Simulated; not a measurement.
**Molecular dynamics, with input and output: AlH₄Cl (part 1 of 3)**

The run: molecular dynamics of AlH₄Cl. Method and program: RKS PBE0-D4/def2-SVP.

It belongs to a series of runs on one base structure; here: dynamics from the highest image of the converged band. Figures and captions count atoms from 1; the log counts them from 0 in places.

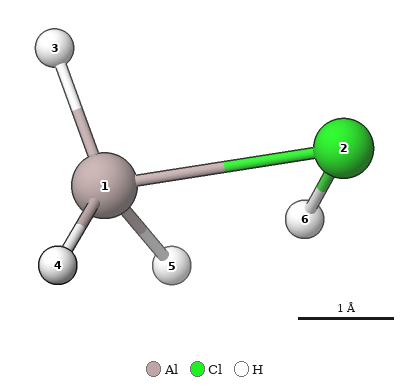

**Figure 1.** The structure as given in the input (ball-and-stick view, seen at a tilt; atoms are numbered from 1 in the order of the input). Sticks mark near contacts.

Key numbers:

```tsv
quantity	value
outcome	finished
mean temperature over the second half	1509 K
trajectory	200 steps, 100 fs
ensemble	nve
temperature in the input	100.0 K
time step	0.5 fs
potential energy (last step)	−19171.6381 eV
mean-field energy (last step)	−19171.5814 eV
largest force (length of the vector) (last step)	1.175 eV/Å
hardware	1 thread of Arm Neoverse V2, 24 GiB of memory available, shared host
wall time	3.9 min
peak memory	0.1 GiB
```

Notes:

So short a trajectory is not equilibrated.

Input file:
```yaml
crystal:
  periodic: [false, false, false]
  atoms:
    - { symbol: Al, position_ang: [0.018995, -0.414912, -0.183036] }
    - { symbol: Cl, position_ang: [0.016167, -0.002939, 2.37882] }
    - { symbol: H, position_ang: [1.403587, 0.201336, -0.647279] }
    - { symbol: H, position_ang: [-1.400079, 0.122749, -0.641165] }
    - { symbol: H, position_ang: [0.065078, -1.938853, 0.39644] }
    - { symbol: H, position_ang: [0.040153, -1.232983, 1.86122] }
basis:
  gaussian: { orbitals: def2-SVP }
hamiltonian:
  xc: pbe0
  dispersion: d4
md:
  timestep: 0.5
  n_steps: 200
  ensemble: nve
  temperature: 100.0
  initial_velocities: maxwell_boltzmann
  seed: 5168
```

Launched with:
```bash
dft run input.yaml --threads 1 --pin off --max-ram 2048MiB --backend cpu --events-out ev --progress --plain --runs-dir out
```

What the program printed:
```
Engine: dft, aarch64-unknown-linux-gnu
Functional definition: PBE0
  parameter a = 0.25
  parameter kappa = 0.804
  parameter beta = 0.06672455060314922
  exchange = (1 - a)*pbe_x(kappa = kappa, mu = beta*pi^2/3) + a*exact_x
  correlation = pbe_c(beta = beta)
565 factors; integrals over basis functions are off by at most 3.9e-4 eV
mean field evaluation 1: about -19170.2453 eV, gradient 9.4e0 eV
mean field evaluation 2: about -19170.5905 eV, gradient 2.5e0 eV
mean field evaluation 4: about -19170.6204 eV, gradient 1.4e-1 eV
mean field evaluation 8: about -19170.6192 eV, gradient 7.9e-4 eV
mean field -19170.61921504 eV, -704.5072618402 hartree, gradient 3.5e-5 eV, S^2 0.000000; 0 other end points of the search recorded, 0 dependent functions left out
the calculation of the forces begins
reference -19170.61924143 eV, -704.5072628102 hartree; 17, 17 occupied and 39, 39 virtual orbitals, 565 factors
md step     0: t =     0.00 fs  T =   100.0 K  F+E_penalty+E_count = -19170.69113844 eV  E_kin = 0.051704 eV  conserved = -19170.63943444 eV  (20 SCF iters)
these checks for a lower state are left out or cut short: starts, cluster_reference, orbital_swaps, neighbouring_geometries, increment
565 factors; integrals over basis functions are off by at most 3.9e-4 eV
mean field evaluation 16: about -19170.6188 eV, gradient 3.5e-4 eV
mean field -19170.61876153 eV, -704.5072451741 hartree, gradient 6.9e-6 eV, S^2 0.000000; 0 other end points of the search recorded, 0 dependent functions left out
the calculation of the forces begins
reference -19170.61878792 eV, -704.5072461441 hartree; 17, 17 occupied and 39, 39 virtual orbitals, 565 factors
md step     1: t =     0.50 fs  T =    99.2 K  F+E_penalty+E_count = -19170.69071281 eV  E_kin = 0.051281 eV  conserved = -19170.63943138 eV  (20 SCF iters)
[... from here on the SCF iterations and repeated set-up lines of each step are left out, up to the last step ...]
md step     2: t =     1.00 fs  T =    97.1 K  F+E_penalty+E_count = -19170.68963906 eV  E_kin = 0.050214 eV  conserved = -19170.63942486 eV  (20 SCF iters)
md step     3: t =     1.50 fs  T =    94.0 K  F+E_penalty+E_count = -19170.68802169 eV  E_kin = 0.048606 eV  conserved = -19170.63941588 eV  (20 SCF iters)
md step     4: t =     2.00 fs  T =    90.1 K  F+E_penalty+E_count = -19170.68600474 eV  E_kin = 0.046599 eV  conserved = -19170.63940566 eV  (20 SCF iters)
md step     5: t =     2.50 fs  T =    85.8 K  F+E_penalty+E_count = -19170.68375180 eV  E_kin = 0.044356 eV  conserved = -19170.63939565 eV  (20 SCF iters)
md step     6: t =     3.00 fs  T =    81.3 K  F+E_penalty+E_count = -19170.68142413 eV  E_kin = 0.042037 eV  conserved = -19170.63938683 eV  (20 SCF iters)
md step     7: t =     3.50 fs  T =    76.9 K  F+E_penalty+E_count = -19170.67916199 eV  E_kin = 0.039782 eV  conserved = -19170.63938042 eV  (20 SCF iters)
md step     8: t =     4.00 fs  T =    72.9 K  F+E_penalty+E_count = -19170.67706877 eV  E_kin = 0.037692 eV  conserved = -19170.63937686 eV  (20 SCF iters)
md step     9: t =     4.50 fs  T =    69.3 K  F+E_penalty+E_count = -19170.67520251 eV  E_kin = 0.035826 eV  conserved = -19170.63937632 eV  (20 SCF iters)
md step    10: t =     5.00 fs  T =    66.1 K  F+E_penalty+E_count = -19170.67357348 eV  E_kin = 0.034195 eV  conserved = -19170.63937839 eV  (20 SCF iters)
md step    11: t =     5.50 fs  T =    63.4 K  F+E_penalty+E_count = -19170.67214877 eV  E_kin = 0.032766 eV  conserved = -19170.63938263 eV  (20 SCF iters)
md step    12: t =     6.00 fs  T =    60.9 K  F+E_penalty+E_count = -19170.67086140 eV  E_kin = 0.031473 eV  conserved = -19170.63938823 eV  (20 SCF iters)
md step    13: t =     6.50 fs  T =    58.5 K  F+E_penalty+E_count = -19170.66962347 eV  E_kin = 0.030229 eV  conserved = -19170.63939413 eV  (20 SCF iters)
md step    14: t =     7.00 fs  T =    56.0 K  F+E_penalty+E_count = -19170.66834148 eV  E_kin = 0.028942 eV  conserved = -19170.63939941 eV  (20 SCF iters)
md step    15: t =     7.50 fs  T =    53.2 K  F+E_penalty+E_count = -19170.66693120 eV  E_kin = 0.027528 eV  conserved = -19170.63940327 eV  (20 SCF iters)
md step    16: t =     8.00 fs  T =    50.1 K  F+E_penalty+E_count = -19170.66533106 eV  E_kin = 0.025926 eV  conserved = -19170.63940502 eV  (20 SCF iters)
md step    17: t =     8.50 fs  T =    46.6 K  F+E_penalty+E_count = -19170.66351255 eV  E_kin = 0.024108 eV  conserved = -19170.63940438 eV  (20 SCF iters)
md step    18: t =     9.00 fs  T =    42.7 K  F+E_penalty+E_count = -19170.66148615 eV  E_kin = 0.022085 eV  conserved = -19170.63940122 eV  (20 SCF iters)
md step    19: t =     9.50 fs  T =    38.5 K  F+E_penalty+E_count = -19170.65930276 eV  E_kin = 0.019907 eV  conserved = -19170.63939574 eV  (22 SCF iters)
md step    20: t =    10.00 fs  T =    34.2 K  F+E_penalty+E_count = -19170.65705011 eV  E_kin = 0.017662 eV  conserved = -19170.63938855 eV  (20 SCF iters)
md step    21: t =    10.50 fs  T =    29.9 K  F+E_penalty+E_count = -19170.65484407 eV  E_kin = 0.015464 eV  conserved = -19170.63938030 eV  (20 SCF iters)
md step    22: t =    11.00 fs  T =    26.0 K  F+E_penalty+E_count = -19170.65281663 eV  E_kin = 0.013445 eV  conserved = -19170.63937195 eV  (20 SCF iters)
md step    23: t =    11.50 fs  T =    22.7 K  F+E_penalty+E_count = -19170.65110088 eV  E_kin = 0.011736 eV  conserved = -19170.63936445 eV  (20 SCF iters)
md step    24: t =    12.00 fs  T =    20.2 K  F+E_penalty+E_count = -19170.64981553 eV  E_kin = 0.010457 eV  conserved = -19170.63935882 eV  (20 SCF iters)
md step    25: t =    12.50 fs  T =    18.7 K  F+E_penalty+E_count = -19170.64905010 eV  E_kin = 0.009694 eV  conserved = -19170.63935573 eV  (20 SCF iters)
md step    26: t =    13.00 fs  T =    18.4 K  F+E_penalty+E_count = -19170.64885390 eV  E_kin = 0.009498 eV  conserved = -19170.63935557 eV  (20 SCF iters)
md step    27: t =    13.50 fs  T =    19.1 K  F+E_penalty+E_count = -19170.64922960 eV  E_kin = 0.009871 eV  conserved = -19170.63935838 eV  (20 SCF iters)
md step    28: t =    14.00 fs  T =    20.8 K  F+E_penalty+E_count = -19170.65013287 eV  E_kin = 0.010769 eV  conserved = -19170.63936379 eV  (20 SCF iters)
md step    29: t =    14.50 fs  T =    23.4 K  F+E_penalty+E_count = -19170.65147820 eV  E_kin = 0.012107 eV  conserved = -19170.63937109 eV  (20 SCF iters)
md step    30: t =    15.00 fs  T =    26.6 K  F+E_penalty+E_count = -19170.65315014 eV  E_kin = 0.013771 eV  conserved = -19170.63937941 eV  (20 SCF iters)
md step    31: t =    15.50 fs  T =    30.2 K  F+E_penalty+E_count = -19170.65501813 eV  E_kin = 0.015631 eV  conserved = -19170.63938754 eV  (20 SCF iters)
md step    32: t =    16.00 fs  T =    34.0 K  F+E_penalty+E_count = -19170.65695358 eV  E_kin = 0.017559 eV  conserved = -19170.63939457 eV  (19 SCF iters)
md step    33: t =    16.50 fs  T =    37.6 K  F+E_penalty+E_count = -19170.65884534 eV  E_kin = 0.019446 eV  conserved = -19170.63939969 eV  (19 SCF iters)
md step    34: t =    17.00 fs  T =    41.0 K  F+E_penalty+E_count = -19170.66061229 eV  E_kin = 0.021210 eV  conserved = -19170.63940243 eV  (19 SCF iters)
md step    35: t =    17.50 fs  T =    44.1 K  F+E_penalty+E_count = -19170.66221093 eV  E_kin = 0.022808 eV  conserved = -19170.63940269 eV  (19 SCF iters)
md step    36: t =    18.00 fs  T =    46.9 K  F+E_penalty+E_count = -19170.66363687 eV  E_kin = 0.024236 eV  conserved = -19170.63940075 eV  (19 SCF iters)
md step    37: t =    18.50 fs  T =    49.4 K  F+E_penalty+E_count = -19170.66492035 eV  E_kin = 0.025523 eV  conserved = -19170.63939726 eV  (19 SCF iters)
md step    38: t =    19.00 fs  T =    51.7 K  F+E_penalty+E_count = -19170.66611653 eV  E_kin = 0.026724 eV  conserved = -19170.63939297 eV  (19 SCF iters)
md step    39: t =    19.50 fs  T =    54.0 K  F+E_penalty+E_count = -19170.66729260 eV  E_kin = 0.027904 eV  conserved = -19170.63938887 eV  (19 SCF iters)
md step    40: t =    20.00 fs  T =    56.3 K  F+E_penalty+E_count = -19170.66851309 eV  E_kin = 0.029127 eV  conserved = -19170.63938579 eV  (20 SCF iters)
md step    41: t =    20.50 fs  T =    58.9 K  F+E_penalty+E_count = -19170.66982644 eV  E_kin = 0.030442 eV  conserved = -19170.63938440 eV  (20 SCF iters)
md step    42: t =    21.00 fs  T =    61.6 K  F+E_penalty+E_count = -19170.67125448 eV  E_kin = 0.031869 eV  conserved = -19170.63938509 eV  (21 SCF iters)
md step    43: t =    21.50 fs  T =    64.6 K  F+E_penalty+E_count = -19170.67278637 eV  E_kin = 0.033398 eV  conserved = -19170.63938788 eV  (20 SCF iters)
md step    44: t =    22.00 fs  T =    67.7 K  F+E_penalty+E_count = -19170.67437782 eV  E_kin = 0.034985 eV  conserved = -19170.63939251 eV  (20 SCF iters)
md step    45: t =    22.50 fs  T =    70.7 K  F+E_penalty+E_count = -19170.67595551 eV  E_kin = 0.036557 eV  conserved = -19170.63939842 eV  (20 SCF iters)
md step    46: t =    23.00 fs  T =    73.5 K  F+E_penalty+E_count = -19170.67742602 eV  E_kin = 0.038021 eV  conserved = -19170.63940492 eV  (20 SCF iters)
md step    47: t =    23.50 fs  T =    76.0 K  F+E_penalty+E_count = -19170.67868729 eV  E_kin = 0.039276 eV  conserved = -19170.63941109 eV  (20 SCF iters)
md step    48: t =    24.00 fs  T =    77.8 K  F+E_penalty+E_count = -19170.67964209 eV  E_kin = 0.040226 eV  conserved = -19170.63941614 eV  (20 SCF iters)
md step    49: t =    24.50 fs  T =    78.9 K  F+E_penalty+E_count = -19170.68021035 eV  E_kin = 0.040791 eV  conserved = -19170.63941946 eV  (20 SCF iters)
md step    50: t =    25.00 fs  T =    79.1 K  F+E_penalty+E_count = -19170.68033964 eV  E_kin = 0.040919 eV  conserved = -19170.63942059 eV  (20 SCF iters)
md step    51: t =    25.50 fs  T =    78.5 K  F+E_penalty+E_count = -19170.68001224 eV  E_kin = 0.040593 eV  conserved = -19170.63941935 eV  (20 SCF iters)
md step    52: t =    26.00 fs  T =    77.0 K  F+E_penalty+E_count = -19170.67924810 eV  E_kin = 0.039832 eV  conserved = -19170.63941584 eV  (20 SCF iters)
md step    53: t =    26.50 fs  T =    74.8 K  F+E_penalty+E_count = -19170.67810326 eV  E_kin = 0.038693 eV  conserved = -19170.63941038 eV  (20 SCF iters)
md step    54: t =    27.00 fs  T =    72.1 K  F+E_penalty+E_count = -19170.67666414 eV  E_kin = 0.037260 eV  conserved = -19170.63940365 eV  (20 SCF iters)
md step    55: t =    27.50 fs  T =    68.9 K  F+E_penalty+E_count = -19170.67503771 eV  E_kin = 0.035641 eV  conserved = -19170.63939639 eV  (20 SCF iters)
md step    56: t =    28.00 fs  T =    65.7 K  F+E_penalty+E_count = -19170.67333939 eV  E_kin = 0.033950 eV  conserved = -19170.63938938 eV  (20 SCF iters)
md step    57: t =    28.50 fs  T =    62.5 K  F+E_penalty+E_count = -19170.67167961 eV  E_kin = 0.032296 eV  conserved = -19170.63938349 eV  (20 SCF iters)
md step    58: t =    29.00 fs  T =    59.5 K  F+E_penalty+E_count = -19170.67015065 eV  E_kin = 0.030771 eV  conserved = -19170.63937950 eV  (20 SCF iters)
md step    59: t =    29.50 fs  T =    56.9 K  F+E_penalty+E_count = -19170.66881541 eV  E_kin = 0.029438 eV  conserved = -19170.63937777 eV  (20 SCF iters)
md step    60: t =    30.00 fs  T =    54.8 K  F+E_penalty+E_count = -19170.66770043 eV  E_kin = 0.028322 eV  conserved = -19170.63937852 eV  (20 SCF iters)
md step    61: t =    30.50 fs  T =    53.0 K  F+E_penalty+E_count = -19170.66679322 eV  E_kin = 0.027412 eV  conserved = -19170.63938154 eV  (20 SCF iters)
md step    62: t =    31.00 fs  T =    51.6 K  F+E_penalty+E_count = -19170.66604557 eV  E_kin = 0.026659 eV  conserved = -19170.63938627 eV  (20 SCF iters)
md step    63: t =    31.50 fs  T =    50.3 K  F+E_penalty+E_count = -19170.66538213 eV  E_kin = 0.025990 eV  conserved = -19170.63939197 eV  (22 SCF iters)
md step    64: t =    32.00 fs  T =    49.0 K  F+E_penalty+E_count = -19170.66471304 eV  E_kin = 0.025316 eV  conserved = -19170.63939753 eV  (20 SCF iters)
md step    65: t =    32.50 fs  T =    47.5 K  F+E_penalty+E_count = -19170.66394990 eV  E_kin = 0.024548 eV  conserved = -19170.63940200 eV  (20 SCF iters)
md step    66: t =    33.00 fs  T =    45.7 K  F+E_penalty+E_count = -19170.66302149 eV  E_kin = 0.023617 eV  conserved = -19170.63940450 eV  (20 SCF iters)
md step    67: t =    33.50 fs  T =    43.5 K  F+E_penalty+E_count = -19170.66188780 eV  E_kin = 0.022483 eV  conserved = -19170.63940444 eV  (20 SCF iters)
md step    68: t =    34.00 fs  T =    40.9 K  F+E_penalty+E_count = -19170.66054962 eV  E_kin = 0.021148 eV  conserved = -19170.63940152 eV  (20 SCF iters)
md step    69: t =    34.50 fs  T =    38.0 K  F+E_penalty+E_count = -19170.65905253 eV  E_kin = 0.019656 eV  conserved = -19170.63939603 eV  (20 SCF iters)
md step    70: t =    35.00 fs  T =    35.0 K  F+E_penalty+E_count = -19170.65748350 eV  E_kin = 0.018095 eV  conserved = -19170.63938844 eV  (20 SCF iters)
md step    71: t =    35.50 fs  T =    32.1 K  F+E_penalty+E_count = -19170.65596199 eV  E_kin = 0.016582 eV  conserved = -19170.63937976 eV  (20 SCF iters)
md step    72: t =    36.00 fs  T =    29.5 K  F+E_penalty+E_count = -19170.65462506 eV  E_kin = 0.015254 eV  conserved = -19170.63937109 eV  (20 SCF iters)
md step    73: t =    36.50 fs  T =    27.6 K  F+E_penalty+E_count = -19170.65360999 eV  E_kin = 0.014247 eV  conserved = -19170.63936346 eV  (20 SCF iters)
md step    74: t =    37.00 fs  T =    26.5 K  F+E_penalty+E_count = -19170.65303683 eV  E_kin = 0.013679 eV  conserved = -19170.63935797 eV  (20 SCF iters)
md step    75: t =    37.50 fs  T =    26.4 K  F+E_penalty+E_count = -19170.65299292 eV  E_kin = 0.013638 eV  conserved = -19170.63935520 eV  (20 SCF iters)
md step    76: t =    38.00 fs  T =    27.4 K  F+E_penalty+E_count = -19170.65352272 eV  E_kin = 0.014167 eV  conserved = -19170.63935540 eV  (20 SCF iters)
md step    77: t =    38.50 fs  T =    29.5 K  F+E_penalty+E_count = -19170.65462361 eV  E_kin = 0.015265 eV  conserved = -19170.63935839 eV  (20 SCF iters)
md step    78: t =    39.00 fs  T =    32.7 K  F+E_penalty+E_count = -19170.65624841 eV  E_kin = 0.016885 eV  conserved = -19170.63936374 eV  (20 SCF iters)
md step    79: t =    39.50 fs  T =    36.6 K  F+E_penalty+E_count = -19170.65831322 eV  E_kin = 0.018943 eV  conserved = -19170.63937041 eV  (20 SCF iters)
md step    80: t =    40.00 fs  T =    41.3 K  F+E_penalty+E_count = -19170.66071082 eV  E_kin = 0.021333 eV  conserved = -19170.63937757 eV  (20 SCF iters)
md step    81: t =    40.50 fs  T =    46.3 K  F+E_penalty+E_count = -19170.66332526 eV  E_kin = 0.023941 eV  conserved = -19170.63938426 eV  (20 SCF iters)
md step    82: t =    41.00 fs  T =    51.6 K  F+E_penalty+E_count = -19170.66604727 eV  E_kin = 0.026658 eV  conserved = -19170.63938959 eV  (20 SCF iters)
md step    83: t =    41.50 fs  T =    56.9 K  F+E_penalty+E_count = -19170.66878804 eV  E_kin = 0.029395 eV  conserved = -19170.63939291 eV  (20 SCF iters)
md step    84: t =    42.00 fs  T =    62.1 K  F+E_penalty+E_count = -19170.67148972 eV  E_kin = 0.032096 eV  conserved = -19170.63939385 eV  (20 SCF iters)
md step    85: t =    42.50 fs  T =    67.2 K  F+E_penalty+E_count = -19170.67413181 eV  E_kin = 0.034740 eV  conserved = -19170.63939229 eV  (21 SCF iters)
md step    86: t =    43.00 fs  T =    72.2 K  F+E_penalty+E_count = -19170.67673292 eV  E_kin = 0.037345 eV  conserved = -19170.63938830 eV  (20 SCF iters)
md step    87: t =    43.50 fs  T =    77.3 K  F+E_penalty+E_count = -19170.67934855 eV  E_kin = 0.039966 eV  conserved = -19170.63938258 eV  (20 SCF iters)
md step    88: t =    44.00 fs  T =    82.6 K  F+E_penalty+E_count = -19170.68206347 eV  E_kin = 0.042688 eV  conserved = -19170.63937564 eV  (20 SCF iters)
md step    89: t =    44.50 fs  T =    88.2 K  F+E_penalty+E_count = -19170.68498234 eV  E_kin = 0.045614 eV  conserved = -19170.63936834 eV  (20 SCF iters)
md step    90: t =    45.00 fs  T =    94.5 K  F+E_penalty+E_count = -19170.68821693 eV  E_kin = 0.048856 eV  conserved = -19170.63936134 eV  (20 SCF iters)
md step    91: t =    45.50 fs  T =   101.6 K  F+E_penalty+E_count = -19170.69187366 eV  E_kin = 0.052518 eV  conserved = -19170.63935554 eV  (20 SCF iters)
md step    92: t =    46.00 fs  T =   109.6 K  F+E_penalty+E_count = -19170.69604077 eV  E_kin = 0.056689 eV  conserved = -19170.63935168 eV  (20 SCF iters)
md step    93: t =    46.50 fs  T =   118.8 K  F+E_penalty+E_count = -19170.70077811 eV  E_kin = 0.061428 eV  conserved = -19170.63935016 eV  (20 SCF iters)
md step    94: t =    47.00 fs  T =   129.1 K  F+E_penalty+E_count = -19170.70611042 eV  E_kin = 0.066759 eV  conserved = -19170.63935121 eV  (23 SCF iters)
md step    95: t =    47.50 fs  T =   140.5 K  F+E_penalty+E_count = -19170.71202469 eV  E_kin = 0.072670 eV  conserved = -19170.63935475 eV  (24 SCF iters)
md step    96: t =    48.00 fs  T =   153.0 K  F+E_penalty+E_count = -19170.71847222 eV  E_kin = 0.079112 eV  conserved = -19170.63936047 eV  (24 SCF iters)
md step    97: t =    48.50 fs  T =   166.3 K  F+E_penalty+E_count = -19170.72537433 eV  E_kin = 0.086006 eV  conserved = -19170.63936784 eV  (24 SCF iters)
md step    98: t =    49.00 fs  T =   180.4 K  F+E_penalty+E_count = -19170.73263131 eV  E_kin = 0.093255 eV  conserved = -19170.63937660 eV  (24 SCF iters)
md step    99: t =    49.50 fs  T =   194.8 K  F+E_penalty+E_count = -19170.74013122 eV  E_kin = 0.100745 eV  conserved = -19170.63938650 eV  (24 SCF iters)
md step   100: t =    50.00 fs  T =   209.6 K  F+E_penalty+E_count = -19170.74775703 eV  E_kin = 0.108360 eV  conserved = -19170.63939715 eV  (24 SCF iters)
md step   101: t =    50.50 fs  T =   224.3 K  F+E_penalty+E_count = -19170.75539177 eV  E_kin = 0.115983 eV  conserved = -19170.63940897 eV  (24 SCF iters)
md step   102: t =    51.00 fs  T =   238.9 K  F+E_penalty+E_count = -19170.76291765 eV  E_kin = 0.123495 eV  conserved = -19170.63942240 eV  (23 SCF iters)
md step   103: t =    51.50 fs  T =   252.9 K  F+E_penalty+E_count = -19170.77021419 eV  E_kin = 0.130777 eV  conserved = -19170.63943748 eV  (23 SCF iters)
md step   104: t =    52.00 fs  T =   266.3 K  F+E_penalty+E_count = -19170.77716136 eV  E_kin = 0.137708 eV  conserved = -19170.63945345 eV  (22 SCF iters)
md step   105: t =    52.50 fs  T =   278.9 K  F+E_penalty+E_count = -19170.78365655 eV  E_kin = 0.144189 eV  conserved = -19170.63946759 eV  (23 SCF iters)
md step   106: t =    53.00 fs  T =   290.5 K  F+E_penalty+E_count = -19170.78965691 eV  E_kin = 0.150182 eV  conserved = -19170.63947518 eV  (22 SCF iters)
md step   107: t =    53.50 fs  T =   301.3 K  F+E_penalty+E_count = -19170.79525179 eV  E_kin = 0.155783 eV  conserved = -19170.63946917 eV  (23 SCF iters)
md step   108: t =    54.00 fs  T =   312.0 K  F+E_penalty+E_count = -19170.80076785 eV  E_kin = 0.161328 eV  conserved = -19170.63944002 eV  (23 SCF iters)
```
